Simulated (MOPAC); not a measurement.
**PM3 run of CH6ClGeN (SMILES C[NH][GeH2][Cl])**

Aim: the adiabatic ionisation energy of CH6ClGeN at PM3, from 2 runs. 

The calculation is run with MOPAC 23.2.5.

7 further runs of the same task are left out: 2 that didn't finish, 5 set aside as unsound or not needed.

### 1 Starting point

CH6ClGeN has 10 atoms, charge 0, and is taken as a singlet. SMILES: `C[NH][GeH2][Cl]`. All atoms were displaced at random from a relaxed shape. The run starts from this shape.

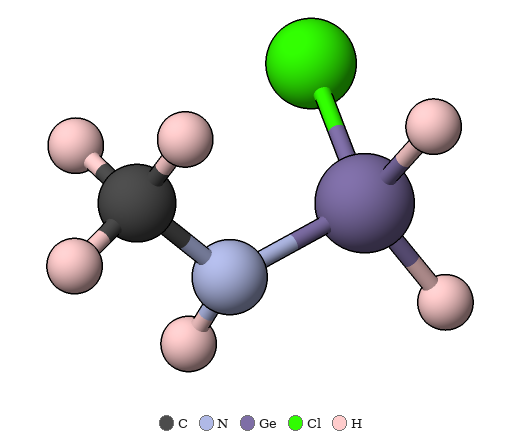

Viewed from a chosen angle; carbon dark grey, nitrogen light blue, germanium purple, chlorine green, hydrogen pink.

### 2 A geometry optimisation at PM3

calc.mop

```
PM3 GNORM=0.02 BONDS CYCLES=300 DISP EF PRECISE AUX(PRECISION=6) THREADS=1


C      0.102164     1.031076    -0.985179
N     -0.613375     0.423480     0.129776
Ge     0.126462    -0.891501     1.092296
Cl     0.560957    -2.647257    -0.117858
H      0.146753     0.377707    -1.870670
H     -0.394399     1.965300    -1.296789
H      1.115219     1.246714    -0.689032
H     -1.599938     0.268387    -0.076835
H      1.498933    -0.413812     1.584339
H     -0.832098    -1.329269     2.191091
```

Run with:

```sh
$ mopac calc.mop
```

calc.out:

```text
MOPAC v23.2.5
PM3 CALCULATION RESULTS
[...]
 *  GNORM      - EXIT WHEN GRADIENT NORM DROPS BELOW 0.020
[...]
           Empirical Formula: C H6 N Ge Cl  =    10 atoms
      MOLECULAR POINT GROUP   :   C1
[...]
 CYCLE:     1 TIME:   0.000 TIME LEFT:  2.00D  GRAD.:    84.621 HEAT: -25.14417
[...]
 CYCLE:    65 TIME:   0.000 TIME LEFT:  2.00D  GRAD.:     0.017 HEAT: -29.08652
[...]
     SCF FIELD WAS ACHIEVED
[...]
                              SUM =        -29.08652 KCAL/MOL = FINAL HEAT OF FORMATION
          TOTAL ENERGY            =       -778.76047 EV
          ELECTRONIC ENERGY       =      -2240.95767 EV
          CORE-CORE REPULSION     =       1462.19720 EV
          COSMO AREA              =        128.09 SQUARE ANGSTROMS
          COSMO VOLUME            =        120.48 CUBIC ANGSTROMS
          GRADIENT NORM           =          0.01738          =       0.00549 PER ATOM
          IONIZATION POTENTIAL    =          9.599241 EV
          HOMO LUMO ENERGIES (EV) =         -9.599 -0.935
          NO. OF FILLED LEVELS    =         13
          MOLECULAR WEIGHT        =        140.1081         POINT GROUP:  C1
[...]
                             CARTESIAN COORDINATES
   1    C        0.133306205     0.904895560    -0.941213615
   2    N       -0.729640682     0.468209046     0.148513273
   3   Ge        0.150409470    -0.853424726     1.118114872
   4   Cl        0.526589764    -2.576169759    -0.223819725
   5    H        0.316088441     0.130610867    -1.703296199
   6    H       -0.314376816     1.774117823    -1.443501712
   7    H        1.102018992     1.211041513    -0.523185491
   8    H       -1.644292011     0.231686414    -0.163391948
   9    H        1.487066290    -0.357465598     1.598201234
  10    H       -0.685521886    -1.350866164     2.264988129
           Empirical Formula: C H6 N Ge Cl  =    10 atoms
[...]
              NET ATOMIC CHARGES AND DIPOLE CONTRIBUTIONS
  ATOM NO.   TYPE          CHARGE      No. of ELECS.   s-Pop       p-Pop
    1          C          -0.097863        4.0979     1.14730     2.95056
    2          N          -0.157911        5.1579     1.47940     3.67851
    3         Ge           0.500576        3.4994     0.78493     2.71450
    4         Cl          -0.303781        7.3038     1.97947     5.32431
    5          H           0.035218        0.9648     0.96478
    6          H           0.045909        0.9541     0.95409
    7          H           0.052241        0.9478     0.94776
    8          H           0.072364        0.9276     0.92764
    9          H          -0.073186        1.0732     1.07319
   10          H          -0.073566        1.0736     1.07357
 DIPOLE           X         Y         Z       TOTAL
 POINT-CHG.    -0.507     2.327     1.188     2.662
 HYBRID        -0.027    -0.588    -0.602     0.842
 SUM           -0.534     1.739     0.586     1.912
[...]
 * JOB ENDED NORMALLY *
[...]
```

Run time: 0.22 s. Hardware: 1 thread of Intel Xeon Platinum 8488C (Sapphire Rapids), shared host.

Step by step:

| step | energy from the first frame kept (eV) | largest force (eV/Å) |
| --- | --- | --- |
| 0 | 0.0000 | 2.7288 |
| 3 | -0.0405 | 1.7205 |
| 6 | -0.1271 | 0.4634 |
| 9 | -0.1410 | 0.1593 |
| 12 | -0.1524 | 0.1400 |
| 15 | -0.1665 | 0.1215 |
| 18 | -0.1690 | 0.0427 |
| 21 | -0.1693 | 0.0264 |
| 24 | -0.1695 | 0.0129 |
| 27 | -0.1697 | 0.0374 |
| 30 | -0.1700 | 0.0206 |
| 33 | -0.1704 | 0.0322 |
| 36 | -0.1708 | 0.0167 |
| 39 | -0.1709 | 0.0078 |
| 42 | -0.1709 | 0.0033 |
| 45 | -0.1709 | 0.0025 |
| 48 | -0.1709 | 0.0018 |
| 51 | -0.1709 | 0.0062 |
| 54 | -0.1709 | 0.0029 |
| 57 | -0.1709 | 0.0026 |
| 60 | -0.1710 | 0.0021 |
| 63 | -0.1710 | 0.0005 |
| 64 | -0.1710 | 0.0004 |

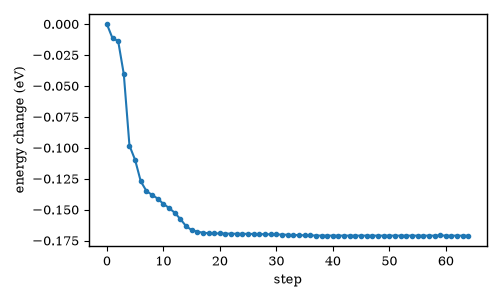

Energy along the run.

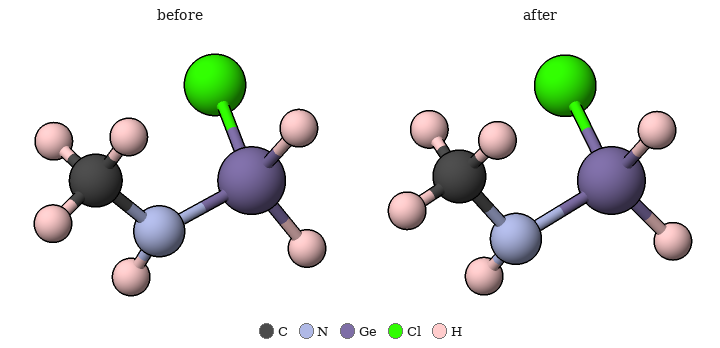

Before and after, at one scale.

After the run. Bond lengths: C1–N2 1.457 Å, N2–Ge3 1.860 Å, Ge3–Cl4 2.216 Å, C1–H5 1.102 Å, C1–H6 1.099 Å, C1–H7 1.099 Å, N2–H8 0.995 Å, Ge3–H9 1.504 Å, Ge3–H10 1.504 Å. Some angles: C1–N2–Ge3 108.8°, N2–Ge3–Cl4 108.5°, C1–N2–H8 112.4°, Ge3–N2–H8 115.4°, N2–C1–H5 113.9°, N2–C1–H6 109.7°, N2–C1–H7 108.7°, N2–Ge3–H9 110.6°, N2–Ge3–H10 111.7°, Cl4–Ge3–H9 107.4°.

### 3 The doublet cation: a structure relaxation at PM3

mol.mop

```
PM3 CYCLES=300 CHARGE=1 DISP DOUBLET GNORM=0.05 UHF THREADS=1 AUX(PRECISION=6)
CH6ClGeN, PM3

C      0.133306 1     0.904896 1    -0.941214 1
N     -0.729641 1     0.468209 1     0.148513 1
Ge     0.150409 1    -0.853425 1     1.118115 1
Cl     0.526590 1    -2.576170 1    -0.223820 1
H      0.316088 1     0.130611 1    -1.703296 1
H     -0.314377 1     1.774118 1    -1.443502 1
H      1.102019 1     1.211042 1    -0.523185 1
H     -1.644292 1     0.231686 1    -0.163392 1
H      1.487066 1    -0.357466 1     1.598201 1
H     -0.685522 1    -1.350866 1     2.264988 1
```

Run with:

```sh
$ mopac mol.mop
```

mol.out (excerpt; [...] marks lines left out):

```text
MOPAC v23.2.5
PM3 CALCULATION RESULTS
[...]
 *  GNORM      - EXIT WHEN GRADIENT NORM DROPS BELOW 0.050
[...]
           Empirical Formula: C H6 N Ge Cl  =    10 atoms
      MOLECULAR POINT GROUP   :   C1
[...]
 CYCLE:     1 TIME:   0.000 TIME LEFT:  2.00D  GRAD.:    89.982 HEAT:  176.1329
[...]
 CYCLE:   193 TIME:   0.000 TIME LEFT:  2.00D  GRAD.:     0.033 HEAT:  162.5376
[...]
     SCF FIELD WAS ACHIEVED
[...]
                              SUM =        162.53762 KCAL/MOL = FINAL HEAT OF FORMATION
          TOTAL ENERGY            =       -770.45086 EV
          ELECTRONIC ENERGY       =      -2240.72502 EV
          CORE-CORE REPULSION     =       1470.27417 EV
          COSMO AREA              =        127.39 SQUARE ANGSTROMS
          COSMO VOLUME            =        118.78 CUBIC ANGSTROMS
          GRADIENT NORM           =          0.03271          =       0.01034 PER ATOM
          IONIZATION POTENTIAL    =         14.957298 EV
          ALPHA SOMO LUMO (EV)    =        -14.969 -6.573
          BETA  SOMO LUMO (EV)    =        -14.957 -7.181
          NO. OF ALPHA ELECTRONS  =         13
          NO. OF BETA  ELECTRONS  =         12
          MOLECULAR WEIGHT        =        140.1081         POINT GROUP:  Cs
[...]
                             CARTESIAN COORDINATES
[...]
              NET ATOMIC CHARGES AND DIPOLE CONTRIBUTIONS
  ATOM NO.   TYPE          CHARGE      No. of ELECS.   s-Pop       p-Pop
    1          C          -0.204308        4.2043     1.16201     3.04230
    2          N           0.257322        4.7427     1.38032     3.36236
    3         Ge           0.623723        3.3763     0.78948     2.58680
    4         Cl          -0.092592        7.0926     1.97947     5.11313
    5          H           0.131657        0.8683     0.86834
    6          H           0.132237        0.8678     0.86776
    7          H           0.118405        0.8816     0.88159
    8          H           0.105303        0.8947     0.89470
    9          H          -0.035733        1.0357     1.03573
   10          H          -0.036012        1.0360     1.03601
 DIPOLE           X         Y         Z       TOTAL
 POINT-CHG.    -2.213     5.185    -0.609     5.670
 HYBRID        -0.490     1.110    -0.090     1.217
 SUM           -2.704     6.295    -0.699     6.886
[...]
                    (S**2)  =    0.764070
[...]
 * JOB ENDED NORMALLY *
[...]
```

It took 0.6 s on 1 thread of Intel Xeon Platinum 8488C (Sapphire Rapids), shared host.

The path in brief:

```csv
step,energy from the first frame kept (eV),largest force (eV/Å)
0,0.0000,2.9789
8,-0.4861,0.1634
16,-0.5088,0.0595
24,-0.5130,0.0563
32,-0.5143,0.0120
40,-0.5148,0.0442
48,-0.5154,0.0557
56,-0.5164,0.0139
64,-0.5165,0.0105
72,-0.5194,0.0153
80,-0.5195,0.0130
88,-0.5227,0.0278
96,-0.5271,0.0637
104,-0.5282,0.0756
112,-0.5312,0.1183
120,-0.5379,0.1728
128,-0.5541,0.1529
136,-0.5791,0.2063
144,-0.5874,0.0783
152,-0.5884,0.0452
160,-0.5890,0.0266
168,-0.5892,0.0696
176,-0.5895,0.0134
184,-0.5895,0.0061
192,-0.5895,0.0010
```

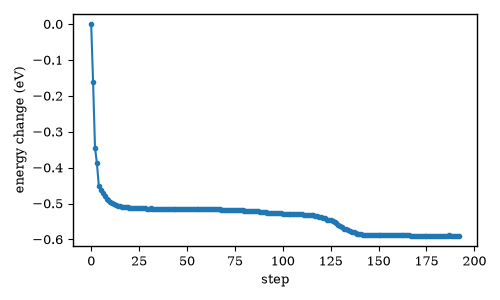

Energy along the run.

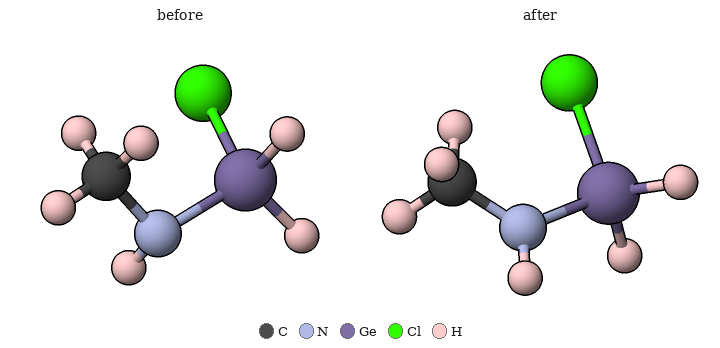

Before and after, at one scale.

After the run. Bond lengths: C1–N2 1.427 Å, N2–Ge3 1.892 Å, Ge3–Cl4 2.157 Å, C1–H5 1.107 Å, C1–H6 1.107 Å, C1–H7 1.105 Å, N2–H8 0.991 Å, Ge3–H9 1.507 Å, Ge3–H10 1.507 Å. Some angles: C1–N2–Ge3 121.4°, N2–Ge3–Cl4 105.3°, C1–N2–H8 116.7°, Ge3–N2–H8 122.0°, N2–C1–H5 111.1°, N2–C1–H6 111.0°, N2–C1–H7 111.4°, N2–Ge3–H9 108.6°, N2–Ge3–H10 108.7°, Cl4–Ge3–H9 112.1°.

### 4 What came out

Level: PM3.

| quantity | value |
| --- | --- |
| run 1, PM3: total energy at the end | -28.61892 Eh |
| run 1, PM3: dipole moment | 1.91 D |
| run 1, PM3: HOMO energy | -9.60 eV |
| run 1, PM3: LUMO energy | -0.94 eV |
| run 1, PM3: HOMO–LUMO gap | 8.66 eV |
| run 1, PM3: heat of formation | -29.1 kcal/mol |
| doublet cation: total energy at the end | -28.31355 Eh |
| doublet cation: HOMO energy (over α and β) | -14.96 eV |
| doublet cation: LUMO energy (over α and β) | -7.18 eV |
| doublet cation: heat of formation | 162.5 kcal/mol |
| doublet cation: ⟨S²⟩ | 0.764 |
| adiabatic ionisation energy (to the doublet cation, no zero-point term) | 8.310 eV |

What this shows: The adiabatic ionisation energy (to the doublet cation, no zero-point term) is 8.31 eV (192 kcal/mol). The optimisation (run 1, PM3) took 64 steps and changed the energy by -0.171 eV. The optimisation (doublet cation) took 192 steps and changed the energy by -0.590 eV.
